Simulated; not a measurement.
## Geometry relaxation, with input and output: KHO (charge +1)

System: KHO, charge +1, multiplicity 2.
Method: HF/pcseg-1, UHF.

The geometry was optimised with HF/pcseg-1. Figures and captions count atoms from 1; the log counts them from 0 in places.

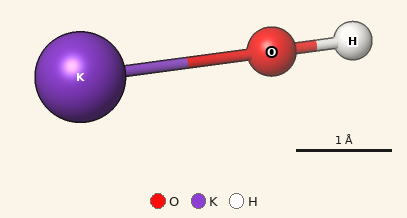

The starting structure (ball-and-stick view, seen at a tilt). Sticks mark near contacts.

## The input
```yaml
crystal:
  periodic: [false, false, false]
  atoms:
    - {symbol: O, position_ang: [-0.417835, 0.033990, -0.247598]}
    - {symbol: K, position_ang: [1.510617, -0.290128, 0.803178]}
    - {symbol: H, position_ang: [-1.237078, 0.171898, -0.693624]}
basis:
  gaussian: {orbitals: pcseg-1.json}
relax: {}
total_charge: 1
hamiltonian: {xc: hf}
magnetization: {spin_polarized: true, initial_magnetization: 1}
```

Run as:
```bash
dft run molecule.yaml --threads 1 --pin off --max-ram 2610MiB --events-out events.jsonl --progress --plain --runs-dir runs
```

## Log
```
The last accepted step is kept in runs//last_step.txt (removed where the run ends without a failure and the disk answers)
Functional definition: HF
  name "HF"
  exchange = exact_x
  correlation = 0
480 factors; integrals over basis functions are off by at most 1.9e-4 eV
mean field evaluation 1: about -18343.7498 eV, gradient 3.6e1 eV
mean field evaluation 2: about -18343.7526 eV, gradient 3.6e1 eV
mean field evaluation 4: about -18348.4766 eV, gradient 9.9e-1 eV
mean field evaluation 8: about -18348.4819 eV, gradient 2.2e-4 eV
mean field evaluation 16: about -18348.4760 eV, gradient 1.1e0 eV
mean field evaluation 32: about -18348.4819 eV, gradient 5.7e-3 eV
mean field -18348.48187474 eV, -674.2942718491 hartree, gradient 7.7e-6 eV, S^2 0.754817; 4 other end points of the search recorded, 0 dependent functions left out
the calculation of the forces begins
reference -18348.48187474 eV, -674.2942718491 hartree; 14, 13 occupied and 29, 30 virtual orbitals, 480 factors
relax step   1: F+E_penalty+E_count = -18348.48187474 eV  Δ(F+E_penalty+E_count) = +0.000e0 eV  max|allowed force component| = 2.287e0 eV/Å  Δτ_max = 0.0000 Å  (140 SCF iters, accepted)
these checks for a lower state are left out or cut short: starts, cluster_reference, orbital_swaps, neighbouring_geometries, increment
480 factors; integrals over basis functions are off by at most 2.0e-4 eV
mean field evaluation 64: about -18348.8566 eV, gradient 2.9e0 eV
mean field -18348.89169216 eV, -674.3093323615 hartree, gradient 6.6e-6 eV, S^2 0.755042; 0 other end points of the search recorded, 0 dependent functions left out
the calculation of the forces begins
reference -18348.89169216 eV, -674.3093323615 hartree; 14, 13 occupied and 29, 30 virtual orbitals, 480 factors
relax step   2: F+E_penalty+E_count = -18348.89169216 eV  Δ(F+E_penalty+E_count) = -4.098e-1 eV  max|allowed force component| = 4.791e-1 eV/Å  Δτ_max = 0.1950 Å  (71 SCF iters, accepted)
these checks for a lower state are left out or cut short: starts, cluster_reference, orbital_swaps, neighbouring_geometries, increment
480 factors; integrals over basis functions are off by at most 2.1e-4 eV
mean field -18348.94031373 eV, -674.3111191712 hartree, gradient 2.4e-9 eV, S^2 0.755118; 0 other end points of the search recorded, 0 dependent functions left out
the calculation of the forces begins
reference -18348.94031373 eV, -674.3111191712 hartree; 14, 13 occupied and 29, 30 virtual orbitals, 480 factors
relax step   3: F+E_penalty+E_count = -18348.94031373 eV  Δ(F+E_penalty+E_count) = -4.862e-2 eV  max|allowed force component| = 9.962e-2 eV/Å  Δτ_max = 0.1061 Å  (121 SCF iters, accepted)
these checks for a lower state are left out or cut short: starts, cluster_reference, orbital_swaps, neighbouring_geometries, increment
480 factors; integrals over basis functions are off by at most 2.1e-4 eV
mean field evaluation 96: about -18348.9403 eV, gradient 2.3e-1 eV
mean field -18348.94319867 eV, -674.3112251908 hartree, gradient 6.0e-6 eV, S^2 0.755122; 0 other end points of the search recorded, 0 dependent functions left out
the calculation of the forces begins
reference -18348.94319867 eV, -674.3112251908 hartree; 14, 13 occupied and 29, 30 virtual orbitals, 480 factors
relax step   4: F+E_penalty+E_count = -18348.94319867 eV  Δ(F+E_penalty+E_count) = -2.885e-3 eV  max|allowed force component| = 4.248e-2 eV/Å  Δτ_max = 0.0260 Å  (84 SCF iters, accepted)
these checks for a lower state are left out or cut short: starts, cluster_reference, orbital_swaps, neighbouring_geometries, increment
480 factors; integrals over basis functions are off by at most 2.1e-4 eV
mean field -18348.94371516 eV, -674.3112441715 hartree, gradient 5.9e-6 eV, S^2 0.755118; 0 other end points of the search recorded, 0 dependent functions left out
the calculation of the forces begins
reference -18348.94371516 eV, -674.3112441715 hartree; 14, 13 occupied and 29, 30 virtual orbitals, 480 factors
relax step   5: F+E_penalty+E_count = -18348.94371516 eV  Δ(F+E_penalty+E_count) = -5.165e-4 eV  max|allowed force component| = 2.131e-2 eV/Å  Δτ_max = 0.0171 Å  (69 SCF iters, accepted)
these checks for a lower state are left out or cut short: starts, cluster_reference, orbital_swaps, neighbouring_geometries, increment
480 factors; integrals over basis functions are off by at most 2.1e-4 eV
mean field -18348.94371959 eV, -674.3112443343 hartree, gradient 4.9e-6 eV, S^2 0.755124; 0 other end points of the search recorded, 0 dependent functions left out
the calculation of the forces begins
reference -18348.94371959 eV, -674.3112443343 hartree; 14, 13 occupied and 29, 30 virtual orbitals, 480 factors
relax step   6: F+E_penalty+E_count = -18348.94371959 eV  Δ(F+E_penalty+E_count) = -4.429e-6 eV  max|allowed force component| = 9.320e-3 eV/Å  Δτ_max = 0.0006 Å  (65 SCF iters, accepted)
480 factors; integrals over basis functions are off by at most 2.1e-4 eV
mean field evaluation 128: about -18348.9392 eV, gradient 9.1e-1 eV
mean field evaluation 160: about -18348.9437 eV, gradient 2.1e-5 eV
```

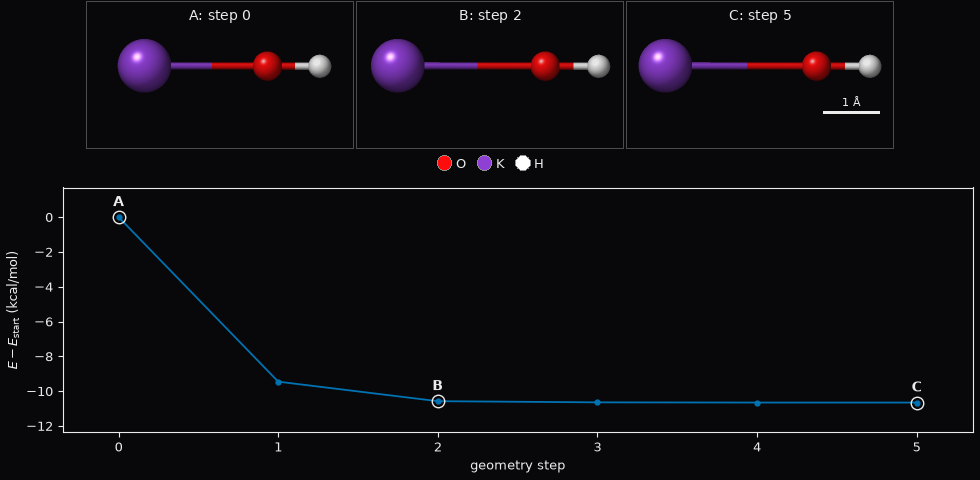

Frames of the relaxation (ball-and-stick view, seen at a tilt) above the curves, on which the letters mark them (the first geometry is step 0 here and step 1 in the log).

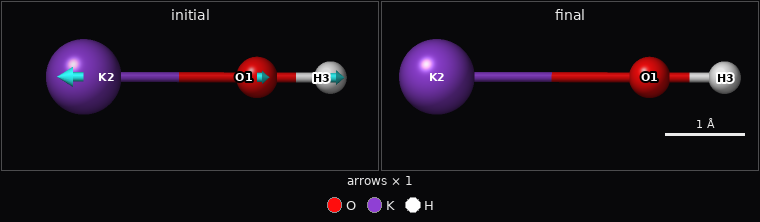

Before (left) and after (right) the relaxation, at one scale (ball-and-stick view, seen at a tilt). The teal arrows give the displacements, at true length. The atom that moves furthest after the best rigid fit is K2 (0.34 Å). By element the largest moves are K 0.34 Å, H 0.18 Å, O 0.16 Å. Among the contacts that change: O1–K2 2.220 → 2.728 Å, O1–H3 0.943 → 0.962 Å. After 5 geometry steps the energy has fallen by 10.7 kcal/mol. The largest force component goes from 2.3 to 0.0093 eV/Å. (Atoms are counted from 1 in the order of the input.)

```
mean field -18348.94371959 eV, -674.3112443343 hartree, gradient 4.9e-6 eV, S^2 0.755124; 5 other end points of the search recorded, 0 dependent functions left out
the calculation of the forces begins
reference -18348.94371959 eV, -674.3112443343 hartree; 14, 13 occupied and 29, 30 virtual orbitals, 480 factors
Total energy: -18348.94371959 eV, -674.3112443343 hartree
Atom 0 at    -0.559387     0.057884    -0.324553 Å, force    -0.009046     0.001522    -0.004927 eV/Å
Atom 1 at     1.810151    -0.340513     0.966317 Å, force    -0.000274     0.000046    -0.000149 eV/Å
Atom 2 at    -1.395060     0.198389    -0.779808 Å, force     0.009320    -0.001568     0.005076 eV/Å
Dipole moment:     0.343888    -0.057819     0.187343 e Å
```

## Trajectory as extended XYZ (Å, eV, eV/Å), 6 frames, from step=1 to step=6
```
3
Properties=species:S:1:pos:R:3:forces:R:3 step=1 energy=-18348.48188
O    -0.4178    0.0340   -0.2476   -1.2584   0.2114  -0.6858
K     1.5106   -0.2901    0.8032    2.2871  -0.3845   1.2461
H    -1.2371    0.1719   -0.6936   -1.0287   0.1730  -0.5603
3
Properties=species:S:1:pos:R:3:forces:R:3 step=2 energy=-18348.89169
O    -0.4964    0.0472   -0.2904   -0.2236   0.0377  -0.1217
K     1.6800   -0.3186    0.8955    0.4791  -0.0806   0.2610
H    -1.3279    0.1872   -0.7431   -0.2555   0.0429  -0.1393
3
Properties=species:S:1:pos:R:3:forces:R:3 step=3 energy=-18348.94031
O    -0.5404    0.0547   -0.3142   -0.0996   0.0167  -0.0544
K     1.7722   -0.3341    0.9456    0.0954  -0.0160   0.0520
H    -1.3761    0.1952   -0.7695    0.0042  -0.0007   0.0023
3
Properties=species:S:1:pos:R:3:forces:R:3 step=4 energy=-18348.94320
O    -0.5517    0.0566   -0.3204   -0.0425   0.0071  -0.0231
K     1.7948   -0.3379    0.9579    0.0351  -0.0059   0.0191
H    -1.3874    0.1971   -0.7756    0.0074  -0.0013   0.0040
3
Properties=species:S:1:pos:R:3:forces:R:3 step=5 energy=-18348.94372
O    -0.5594    0.0579   -0.3246    0.0208  -0.0035   0.0114
K     1.8097   -0.3404    0.9660    0.0005  -0.0001   0.0003
H    -1.3945    0.1983   -0.7795   -0.0213   0.0036  -0.0116
3
Properties=species:S:1:pos:R:3:forces:R:3 step=6 energy=-18348.94372
O    -0.5594    0.0579   -0.3246   -0.0090   0.0015  -0.0049
K     1.8102   -0.3405    0.9663   -0.0003   0.0000  -0.0001
H    -1.3951    0.1984   -0.7798    0.0093  -0.0016   0.0051
```

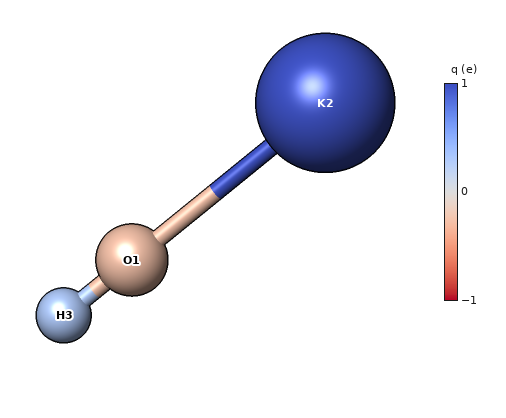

Mulliken charges, as the colour of each atom (ball-and-stick view, seen at an oblique angle; atoms are numbered from 1 in the order of the input). By element: O −0.26, K +0.97 and H +0.30 e.

## Summary

| quantity | value |
| --- | --- |
| outcome | converged |
| total energy | −674.311244 hartree |
| basis functions | 43 |
| largest force | 0.011 eV/Å |
| ⟨S²⟩ | 0.755 |
| SCF solution under orbital rotations | stable |
| hardware | 1 thread of Arm Neoverse V1, 24 GiB of memory available, shared host |
| wall time | 6.3 s |
| peak memory | 0.1 GiB |
